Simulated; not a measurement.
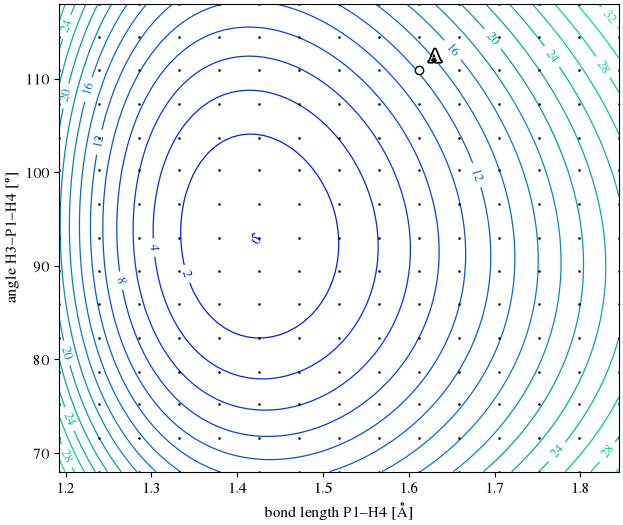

H₃PS, SMILES PS. 
- The first coordinate is: bond length P1–H4; the second: angle H3–P1–H4.
- Nothing is relaxed (all other coordinates rigid).
- The scan uses a 15 × 15 grid.
- Points are written as (first, second).
- Energies: kcal/mol, counted from the lowest grid point.
- These are results of RKS PBE0-D4/def2-TZVP, not measurements.

In the figure: contour lines labelled in kcal/mol, dots at the grid points, the point A. Between grid points the surface is interpolated.

> Is A at rest? If not, where is it pushed?

A, at (1.612 Å, 110.9°), is not a stationary point. The computed force is 61 kcal/mol for each Å towards smaller values of bond length P1–H4 and 0.57 kcal/mol for each degree towards smaller values of angle H3–P1–H4.

The run behind this (5 atoms in its input) took 11 min of wall time on one thread of Arm Neoverse N1. The host was shared, and the program was a development build.
